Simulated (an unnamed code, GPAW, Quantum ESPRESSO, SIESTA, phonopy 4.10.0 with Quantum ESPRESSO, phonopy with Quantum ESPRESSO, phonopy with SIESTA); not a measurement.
# K3Be (Pm-3m): modes at Γ in several programs

Wanted: relaxed cell and Γ modes of K3Be (Pm-3m), from more than one program.

Calculated with Quantum ESPRESSO 7.5; DFT LDA, scalar-relativistic, plane waves, JTH PAW pseudopotentials (first level).

The structure was built from a prototype and need not be the compound's stable phase.

### 1. Starting point

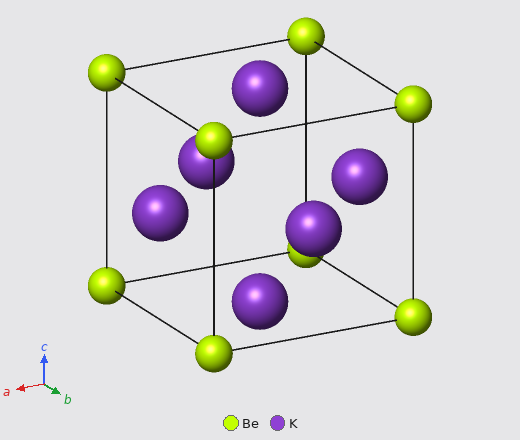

The cell as given, from a free direction (beryllium green, potassium purple). Some periodic images of atoms are drawn too.

### 2. A first look

A cheap run with smearing and empty bands tells whether the crystal has a gap, which sets the smearing width and the k meshes later on.

This step: DFT LDA, scalar-relativistic, plane waves, PAW; PAW set soft_1 (unnamed code).

input.yaml

```yaml
crystal:
  lattice:
    - [5.99109791, 0.0, 0.0]
    - [0.0, 5.99109791, 0.0]
    - [0.0, 0.0, 5.99109791]
  atoms:
    - { symbol: Be, position: [0.0, 0.0, 0.0] }
    - { symbol: K, position: [0.0, 0.5, 0.5] }
    - { symbol: K, position: [0.5, 0.0, 0.5] }
    - { symbol: K, position: [0.5, 0.5, 0.0] }
kpoints:
  mp_grid: { grid: [4, 4, 4] }
hamiltonian:
  xc: lda
  pseudopotentials: { kind: paw, paw: { folder: soft_1 }, xc_functional: pbe }
scf:
  occupations: { method: gaussian, width: 0.1 }
output:
  forces: true
  stress: true
  eigenvalues: true
```

The run is started by

```bash
dft run input.yaml --threads 4 --pin off --max-ram 9216MiB --backend cpu --events-out ev --progress --plain --runs-dir out
```

Numbers of over 12 decimals in the logs are rounded to 6 here.

Log:

```text
Engine: dft, aarch64-unknown-linux-gnu
Pseudopotentials: kind: paw
Pseudopotential: Be, paw, valence charge 2, recommended cutoff 420 eV (normal), soft_1/Be.paw
Pseudopotential: K, paw, valence charge 9, recommended cutoff 420 eV (normal), soft_1/K.paw
Functional definition: SPW92
  exchange = slater_x
  correlation = pw_c
Crystal: 4 atoms, lattice volume = 215.040 Å³
Basis set: ecut = 420 eV, 4169 PW (Γ)
Bands: 19, of which v1, the nominal top of the filled ones, is band 15 counted from 1 (14 counted from 0)
Symmetry: 48 space group operations
Space group: Pm-3m (ITA 221), of the structure as read, at distance tolerance 6.0e-5 Å
k-points: 10 of 64
Non-local potential: Be, projectors of the file, l = 0: 2, l = 1: 2, l = 2: 1
Non-local potential: K, projectors of the file, l = 0: 3, l = 1: 2, l = 2: 2
PAW form: soft (Blöchl's): semilocal exchange-correlation on the pseudo side does not see the compensation charge
[...]
E_smearing   = -0.032715  (= −TS)
  E_closure    = 0.000000  (closes the sum)
  Σ components = -4574.039932   (vs F -4574.039932, Δ=0.00e0)
--- Forces (eV/Å), atoms counted from 1 ---
  atom   1  Be    -0.00000000     0.00000000     0.00000000
  atom   2  K      0.00000000     0.00000000    -0.00000000
  atom   3  K      0.00000000    -0.00000000    -0.00000000
  atom   4  K     -0.00000000     0.00000000     0.00000000
  max |Σ_I F_I| component: 3.32e-29 eV/Å
--- Stress (GPa, compression-positive) ---
       -1.223614       0.000000       0.000000
       -0.000000      -1.223614       0.000000
        0.000000       0.000000      -1.223614
  P = ⅓ Tr σ = -1.2236 GPa (-12.236 kbar)
--- Band table (eV; the first three rows and the last of 10) ---
  k-point 0: bands = [... 11 lower, -13.4519, -1.3586, 1.4849, 2.7386, 2.7386, 2.7386, 3.5395, 3.5395]
  k-point 1: bands = [... 11 lower, -13.4574, -1.1457, 1.0625, 2.4478, 2.7346, 2.7346, 3.8350, 4.1952]
  k-point 2: bands = [... 11 lower, -13.4614, -0.8202, 0.4581, 2.7306, 2.7306, 2.8727, 3.4882, 4.3022]
  k-point 9: bands = [... 11 lower, -13.4340, -0.4063, 2.0256, 2.0256, 2.0256, 2.6637, 2.6637, 2.6637]
[key lines of the parts left out:]
SCF converged after 7 iterations
Free energy (F): -4574.039932 eV
Fermi energy:    1.839292 eV
```

Elapsed: 1.1 s, on 4 threads of Arm Neoverse V1, shared host; peak memory 0.41 GiB.

Worked out from the results:

```
pressure          : -1.224 GPa
volume per atom   : 53.76 Å³
gap on the k-mesh : 0 eV
```

No gap opens on this mesh, so smearing is kept; the start stands at -1.2 GPa.

### 3. The level's own cell, Quantum ESPRESSO LDA

A level has its own equilibrium cell, which is sought here; levels that aren't relaxed below take the first one's cell. Plane waves with JTH PAW potentials: the basis doesn't move with the atoms and converges with the cutoff.

This step: DFT LDA, scalar-relativistic, plane waves, JTH PAW pseudopotentials (Quantum ESPRESSO 7.5).

relax.py

```python
import os
import numpy as np
from ase.io import read, write
from ase.calculators.espresso import Espresso, EspressoProfile
from ase.constraints import FixSymmetry
from ase.optimize import BFGS
from ase.filters import FrechetCellFilter

def calculator(label):
    return Espresso(profile=EspressoProfile(command='mpirun -n 4 pw.x -nk 4', pseudo_dir=os.path.abspath('pseudo')), directory=label,
                    pseudopotentials={'Be': 'Be.upf', 'K': 'K.upf'}, kpts=(8, 8, 8),
                    input_data=dict(ecutwfc=68.0, ecutrho=340.0, occupations='smearing', smearing='fd', degauss=0.00735, conv_thr=1e-10,
                                    mixing_beta=0.7, electron_maxstep=200, tprnfor=True, tstress=True, disk_io='none'))

atoms = read('POSCAR')
atoms.set_constraint(FixSymmetry(atoms, symprec=1e-3))
atoms.calc = calculator('relax')
opt = BFGS(FrechetCellFilter(atoms), trajectory='relax.traj')
if not opt.run(fmax=0.002, steps=80):
    raise RuntimeError('relaxation not converged')
print('cell', atoms.cell.cellpar().round(4), 'volume per atom', round(atoms.get_volume() / len(atoms), 4))
```

POSCAR

```
Be K 
 1.0000000000000000
     5.9910979099999997    0.0000000000000000    0.0000000000000000
     0.0000000000000000    5.9910979099999997    0.0000000000000000
     0.0000000000000000    0.0000000000000000    5.9910979099999997
 Be  K  
   1   3
Direct
  0.0000000000000000  0.0000000000000000  0.0000000000000000
  0.0000000000000000  0.4999999999999999  0.4999999999999999
  0.4999999999999999  0.0000000000000000  0.4999999999999999
  0.4999999999999999  0.4999999999999999  0.0000000000000000
```

The run is started by

```bash
python relax.py
```

Log:

```text
[clock times left out]
Step          Energy          fmax
BFGS:    0    -4879.435174        0.419413
BFGS:    1    -4879.442612        0.414634
BFGS:    2    -4879.635719        0.223821
BFGS:    3    -4879.692395        0.042337
BFGS:    4    -4879.694429        0.005518
BFGS:    5    -4879.694426        0.000186
cell [ 5.4511  5.4511  5.4511 90.     90.     90.    ] volume per atom 40.4936
```

The steps of the relaxation:

```tsv
step	energy less that of the first step (eV)	volume (Å³)
1	0.0000	215.04
2	-0.0074	214.08
3	-0.2005	184.26
4	-0.2572	158.59
5	-0.2593	162.42
6	-0.2593	161.97
```

```tsv
conventional cell, symmetrised	before	after	change
a (Å)	5.991	5.451	-9.0 %
b (Å)	5.991	5.451	-9.0 %
c (Å)	5.991	5.451	-9.0 %
volume (Å³/atom)	53.76	40.49	-24.7 %
```

Final coordinates:

```
Be K
1.0
     5.45108    0.00000    0.00000
     0.00000    5.45108    0.00000
     0.00000    0.00000    5.45108
Be K
1 3
Direct
  0.00000 0.00000 0.00000
  0.00000 0.50000 0.50000
  0.50000 0.00000 0.50000
  0.50000 0.50000 0.00000
```

Numbers from this step:

```yaml
volume_per_atom: 40.49 Å³
```

The cutoff is raised for this step, since the stress converges more slowly than the forces and a low one would shrink the cell.

### 4. Forces on displaced atoms, Quantum ESPRESSO LDA (own cell)

At the zone centre all cells move alike, so single atoms of the unit cell are moved, by 0.02 Å along the few directions that symmetry leaves unlike.

forces.py

```python
import os
import numpy as np
from ase.io import read, write
from ase.calculators.espresso import Espresso, EspressoProfile
from glob import glob

def calculator(label):
    return Espresso(profile=EspressoProfile(command='mpirun -n 4 pw.x -nk 4', pseudo_dir=os.path.abspath('pseudo')), directory=label,
                    pseudopotentials={'Be': 'Be.upf', 'K': 'K.upf'}, kpts=(8, 8, 8),
                    input_data=dict(ecutwfc=50.0, ecutrho=250.0, occupations='smearing', smearing='fd', degauss=0.00735, conv_thr=1e-10,
                                    mixing_beta=0.7, electron_maxstep=200, tprnfor=True, tstress=False, disk_io='none'))

forces = []
for name in sorted(glob('POSCAR-*')):
    atoms = read(name, format='vasp')
    atoms.calc = calculator(name.replace('POSCAR', 'disp'))
    forces.append(atoms.get_forces())
    print(name, 'energy', round(atoms.get_potential_energy(), 6), 'eV  largest force', round(float(abs(forces[-1]).max()), 5), 'eV/A', flush=True)
np.save('forces.npy', np.array(forces))
```

POSCAR

```
Be K 
 1.0000000000000000
     5.4510762000000010    0.0000000000000000    0.0000000000000000
     0.0000000000000000    5.4510762000000010    0.0000000000000000
     0.0000000000000000    0.0000000000000000    5.4510762000000010
 Be  K  
   1   3
Direct
  0.0000000000000000  0.0000000000000000  0.0000000000000000
  0.0000000000000000  0.5000000000000000  0.5000000000000000
  0.5000000000000000  0.0000000000000000  0.5000000000000000
  0.5000000000000000  0.5000000000000000  0.0000000000000000
```

displace.py

```python
import phonopy
from phonopy.interface.calculator import read_crystal_structure, write_supercells_with_displacements

cell, info = read_crystal_structure('POSCAR', interface_mode='vasp')
ph = phonopy.Phonopy(cell, supercell_matrix=[1, 1, 1], primitive_matrix='P')
ph.generate_displacements(distance=0.02)
write_supercells_with_displacements('vasp', ph.supercell, ph.supercells_with_displacements)
ph.save('phonopy_disp.yaml')
print(len(ph.supercells_with_displacements), 'displaced supercells of', len(ph.supercell), 'atoms')
```

The run is started by

```bash
python displace.py
python forces.py
```

Log:

```text
POSCAR-001 energy -4879.680639 eV  largest force 0.00755 eV/A
POSCAR-002 energy -4879.680501 eV  largest force 0.02164 eV/A
```

The largest force components lie between 0.0076 and 0.022 eV/Å. The forces are taken at 50 Ry, well under the cutoff of the relaxation, so they carry a larger basis error.

### 5. From forces to phonons, Quantum ESPRESSO LDA (own cell)

Forces over shifts give the constants, symmetry fills in the rest, and the drift of the forces is removed so that the acoustic modes vanish at Γ.

phonons.py

```python
import numpy as np
import phonopy

ph = phonopy.load('phonopy_disp.yaml', produce_fc=False, is_nac=False)
f = np.load('forces.npy')
ph.forces = f - f.mean(axis=1, keepdims=True)
ph.produce_force_constants()
ph.symmetrize_force_constants()
ph.run_qpoints([[0, 0, 0]])
print('THz', np.round(ph.qpoints.frequencies[0], 3))
ph.set_irreps([0, 0, 0], degeneracy_tolerance=0.05)
ph.show_irreps()
```

The run is started by

```bash
python phonons.py
```

Log:

```text
THz [-0.    -0.     0.     1.577  1.577  1.577  3.318  3.318  3.318  3.723
  3.723  3.723]

-------------------------------
  Irreducible representations
-------------------------------
q-point: [0. 0. 0.]
Point group: m-3m
Point group at q-point: m-3m

Original rotation matrices:

     1         2         3         4         5         6
 --------  --------  --------  --------  --------  --------
  1  0  0  -1  0  0   0 -1  0   0  1  0  -1  0  0   1  0  0
  0  1  0   0 -1  0   1  0  0  -1  0  0   0 -1  0   0  1  0
  0  0  1   0  0 -1   0  0  1   0  0 -1   0  0  1   0  0 -1

     7         8         9        10        11        12
 --------  --------  --------  --------  --------  --------
  0  1  0   0 -1  0   1  0  0  -1  0  0   0 -1  0   0  1  0
 -1  0  0   1  0  0   0 -1  0   0  1  0  -1  0  0   1  0  0
  0  0  1   0  0 -1   0  0 -1   0  0  1   0  0 -1   0  0  1

    13        14        15        16        17        18
 --------  --------  --------  --------  --------  --------
 -1  0  0   1  0  0   0  1  0   0 -1  0   0  0  1   0  0 -1
  0  1  0   0 -1  0   1  0  0  -1  0  0   1  0  0  -1  0  0
  0  0 -1   0  0  1   0  0 -1   0  0  1   0  1  0   0 -1  0

    19        20        21        22        23        24
 --------  --------  --------  --------  --------  --------
  0  0  1   0  0 -1   0  0  1   0  0 -1   0  0  1   0  0 -1
  0 -1  0   0  1  0  -1  0  0   1  0  0   0  1  0   0 -1  0
  1  0  0  -1  0  0   0 -1  0   0  1  0  -1  0  0   1  0  0

    25        26        27        28        29        30
 --------  --------  --------  --------  --------  --------
  0  0 -1   0  0  1   0  0 -1   0  0  1   0  0 -1   0  0  1
  1  0  0  -1  0  0   0 -1  0   0  1  0  -1  0  0   1  0  0
  0 -1  0   0  1  0  -1  0  0   1  0  0   0  1  0   0 -1  0

    31        32        33        34        35        36
 --------  --------  --------  --------  --------  --------
  0  0 -1   0  0  1   0  1  0   0 -1  0   1  0  0  -1  0  0
[...]
37        38        39        40        41        42
 --------  --------  --------  --------  --------  --------
[...]
43        44        45        46        47        48
 --------  --------  --------  --------  --------  --------
[...]
Transformation matrix:

 1.000  0.000  0.000
 0.000  1.000  0.000
 0.000  0.000  1.000

Rotation matrices after transformation matrix:

     E         i        C4        S4       C4^2       sgh
 --------  --------  --------  --------  --------  --------
[...]
C4        S4       C4^2       sgh       C2        sgd
 --------  --------  --------  --------  --------  --------
[...]
C4^2       sgh       C2        sgd       C3        S6
 --------  --------  --------  --------  --------  --------
[...]
C2        sgd       C3        S6        C4        S4
 --------  --------  --------  --------  --------  --------
[...]
C3        S6        C2        sgd       C3        S6
 --------  --------  --------  --------  --------  --------
[...]
C4        S4        C3        S6        C4        S4
 --------  --------  --------  --------  --------  --------
[...]
0  1  0   0 -1  0   0  0  1   0  0 -1   0  0  1   0  0 -1
  1  0  0  -1  0  0   1  0  0  -1  0  0   0 -1  0   0  1  0

    C3        S6        C2        sgd       C3        S6
 --------  --------  --------  --------  --------  --------
  0 -1  0   0  1  0  -1  0  0   1  0  0   0 -1  0   0  1  0
  0  0  1   0  0 -1   0  0  1   0  0 -1   0  0 -1   0  0  1
 -1  0  0   1  0  0   0  1  0   0 -1  0   1  0  0  -1  0  0

    C2        sgd       C3        S6        C4        S4
 --------  --------  --------  --------  --------  --------
 -1  0  0   1  0  0   0  1  0   0 -1  0   1  0  0  -1  0  0
  0  0 -1   0  0  1   0  0 -1   0  0  1   0  0 -1   0  0  1
  0 -1  0   0  1  0  -1  0  0   1  0  0   0  1  0   0 -1  0

Character table:

  1 (  -0.000): T1u
    ( 3,   0.0) ( 3, 180.0) ( 1,   0.0) ( 1, 180.0) ( 1, 180.0) ( 1,   0.0)
    ( 1,   0.0) ( 1, 180.0) ( 1, 180.0) ( 1,   0.0) ( 1, 180.0) ( 1,   0.0)
    ( 1, 180.0) ( 1,   0.0) ( 1, 180.0) ( 1,   0.0) ( 0,   0.0) ( 0,   0.0)
    ( 1, 180.0) ( 1,   0.0) ( 0,   0.0) ( 0,   0.0) ( 1,   0.0) ( 1, 180.0)
    ( 0,   0.0) ( 0,   0.0) ( 1, 180.0) ( 1,   0.0) ( 0,   0.0) ( 0,   0.0)
    ( 1,   0.0) ( 1, 180.0) ( 0,   0.0) ( 0,   0.0) ( 1,   0.0) ( 1, 180.0)
    ( 0,   0.0) ( 0,   0.0) ( 1, 180.0) ( 1,   0.0) ( 0,   0.0) ( 0,   0.0)
    ( 1, 180.0) ( 1,   0.0) ( 0,   0.0) ( 0,   0.0) ( 1,   0.0) ( 1, 180.0)

  4 (   1.577): T2u
    ( 3,   0.0) ( 3, 180.0) ( 1, 180.0) ( 1,   0.0) ( 1, 180.0) ( 1,   0.0)
    ( 1, 180.0) ( 1,   0.0) ( 1, 180.0) ( 1,   0.0) ( 1,   0.0) ( 1, 180.0)
    ( 1, 180.0) ( 1,   0.0) ( 1,   0.0) ( 1, 180.0) ( 0,   0.0) ( 0,   0.0)
    ( 1,   0.0) ( 1, 180.0) ( 0,   0.0) ( 0,   0.0) ( 1, 180.0) ( 1,   0.0)
    ( 0,   0.0) ( 0,   0.0) ( 1,   0.0) ( 1, 180.0) ( 0,   0.0) ( 0,   0.0)
    ( 1, 180.0) ( 1,   0.0) ( 0,   0.0) ( 0,   0.0) ( 1, 180.0) ( 1,   0.0)
    ( 0,   0.0) ( 0,   0.0) ( 1,   0.0) ( 1, 180.0) ( 0,   0.0) ( 0,   0.0)
    ( 1,   0.0) ( 1, 180.0) ( 0,   0.0) ( 0,   0.0) ( 1, 180.0) ( 1,   0.0)

  7 (   3.318): T1u
[...]
10 (   3.723): T1u
    ( 3,   0.0) ( 3, 180.0) ( 1,   0.0) ( 1, 180.0) ( 1, 180.0) ( 1,   0.0)
    ( 1,   0.0) ( 1, 180.0) ( 1, 180.0) ( 1,   0.0) ( 1, 180.0) ( 1,   0.0)
    ( 1, 180.0) ( 1,   0.0) ( 1, 180.0) ( 1,   0.0) ( 0,   0.0) ( 0,   0.0)
    ( 1, 180.0) ( 1,   0.0) ( 0,   0.0) ( 0,   0.0) ( 1,   0.0) ( 1, 180.0)
    ( 0,   0.0) ( 0,   0.0) ( 1, 180.0) ( 1,   0.0) ( 0,   0.0) ( 0,   0.0)
    ( 1,   0.0) ( 1, 180.0) ( 0,   0.0) ( 0,   0.0) ( 1,   0.0) ( 1, 180.0)
    ( 0,   0.0) ( 0,   0.0) ( 1, 180.0) ( 1,   0.0) ( 0,   0.0) ( 0,   0.0)
    ( 1, 180.0) ( 1,   0.0) ( 0,   0.0) ( 0,   0.0) ( 1,   0.0) ( 1, 180.0)
```

Worked out from the results:

```yaml
highest_optical_zone_centre_mode_no_lo_to_term: 124.2 cm⁻¹
lowest_optical_zone_centre_mode: 52.61 cm⁻¹
```

No LO-TO term; unit eigenvectors of the mass-weighted matrix. Modes at Γ, with each element's share of the kinetic energy:

```tsv
mode	frequency (cm⁻¹)	symmetry	Be %	K %
1	0.0	T1u	7	93
2	0.0	T1u	7	93
3	0.0	T1u	7	93
4	52.6	T2u	0	100
5	52.6	T2u	0	100
6	52.6	T2u	0	100
7	110.7	T1u	92	8
8	110.7	T1u	92	8
9	110.7	T1u	92	8
10	124.2	T1u	1	99
11	124.2	T1u	1	99
12	124.2	T1u	1	99
```

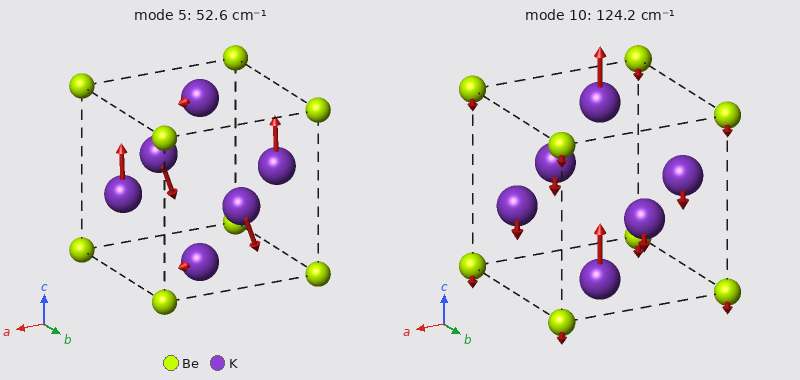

Displacement patterns of modes 5 and 10 at Γ; arrows are exaggerated. Some periodic images of atoms are drawn too.

The lowest optical mode at Γ lies at 53 cm⁻¹.

### 6. Forces on displaced atoms, GPAW LDA dzp

Atomic orbitals (dzp) on a grid make a smaller and less complete basis than plane waves.

This step: DFT LDA, scalar-relativistic, numerical atomic orbitals (dzp), GPAW PAW setups (GPAW 26.7.0).

forces.py

```python
import os
import numpy as np
from ase.io import read, write
from gpaw import GPAW, FermiDirac
from glob import glob
from ase.parallel import parprint, world

def calculator(label):
    return GPAW(mode='lcao', basis='dzp', h=0.14, xc='LDA', kpts={'size': (8, 8, 8), 'gamma': True},
                occupations=FermiDirac(0.1), convergence={'density': 1e-7}, maxiter=200, txt=label + '.txt')

forces = []
for name in sorted(glob('POSCAR-*')):
    atoms = read(name, format='vasp')
    atoms.calc = calculator(name.replace('POSCAR', 'disp'))
    forces.append(atoms.get_forces())
    parprint(name, 'energy', round(atoms.get_potential_energy(), 6), 'eV  largest force', round(float(abs(forces[-1]).max()), 5), 'eV/A', flush=True)
if world.rank == 0:
    np.save('forces.npy', np.array(forces))
```

POSCAR is that of step 4.

displace.py is that of step 4.

The run is started by

```bash
python displace.py
mpirun -n 4 gpaw python forces.py
```

Log:

```text
POSCAR-001 energy -4.310988 eV  largest force 0.00731 eV/A
```

The run was cut off at its time limit.

The time allotted to this level ran out, so this level gives no phonons.

### 7. Displaced cells, SIESTA LDA DZP

Strictly confined atomic orbitals (DZP) keep the basis small; forces then carry an error of the basis and a ripple from the real-space grid.

This step: DFT LDA, numerical atomic orbitals (DZP), PseudoDojo norm-conserving pseudopotentials converted to PSML (SIESTA 5.4.2).

forces.py

```python
import os
import numpy as np
from ase.io import read, write
from ase.units import Rydberg
from ase.calculators.siesta import Siesta
from ase.calculators.siesta.parameters import Species
from glob import glob

def calculator(label):
    return Siesta(label='siesta', directory=label, command='mpirun -n 4 siesta < PREFIX.fdf > PREFIX.out', xc='PW92', basis_set='DZP',
                  energy_shift=0.01 * Rydberg, mesh_cutoff=800 * Rydberg, spin='non-polarized', pseudo_path=os.path.abspath('pseudo'), symlink_pseudos=True,
                  species=[Species(symbol=e, basis_set='DZP', pseudopotential=e + '.psml') for e in ['Be', 'K']],
                  fdf_arguments={'kgrid.MonkhorstPack': ['8 0 0 0.0', '0 8 0 0.0', '0 0 8 0.0'], 'SCF.DM.Tolerance': 1e-6, 'MaxSCFIterations': 200, 'SCF.MustConverge': True,
                                 'ElectronicTemperature': '0.1 eV', 'SCF.Mixer.Weight': 0.2, 'SCF.Mixer.History': 8, 'Diag.ParallelOverK': True, 'PAO.Polarization.NonPerturbative': True,
                                 'Grid.CellSampling': ['0.5 0.5 0.0', '0.5 0.0 0.5', '0.0 0.5 0.5']})

forces = []
for name in sorted(glob('POSCAR-*')):
    atoms = read(name, format='vasp')
    atoms.calc = calculator(name.replace('POSCAR', 'disp'))
    forces.append(atoms.get_forces())
    print(name, 'energy', round(atoms.get_potential_energy(), 6), 'eV  largest force', round(float(abs(forces[-1]).max()), 5), 'eV/A', flush=True)
np.save('forces.npy', np.array(forces))
```

POSCAR is that of step 6.

displace.py is that of step 6.

The run is started by

```bash
python displace.py
python forces.py
```

Log:

```text
POSCAR-001 energy -2812.480478 eV  largest force 0.02167 eV/A
POSCAR-002 energy -2812.480438 eV  largest force 0.02361 eV/A
```

Worked out from the results:

```yaml
net_force_left_over_by_displaced_cell: 1.80e-4, 1.00e-5 eV/Å
```

The largest force components lie between 0.022 and 0.024 eV/Å.

(Continued in part 2 of 2.)

[Host names and launcher messages were left out of these logs when they were recorded.]

[Logs are printed without paths, hosts, clocks, repeated set-up lines and the standing remarks that a program may print on its own settings, such as how far it seeks lower states.]

[Hosts, paths, dates, database ids (printed as entryN), source tags and the programs' standing remarks are cut or masked in the printed files.]
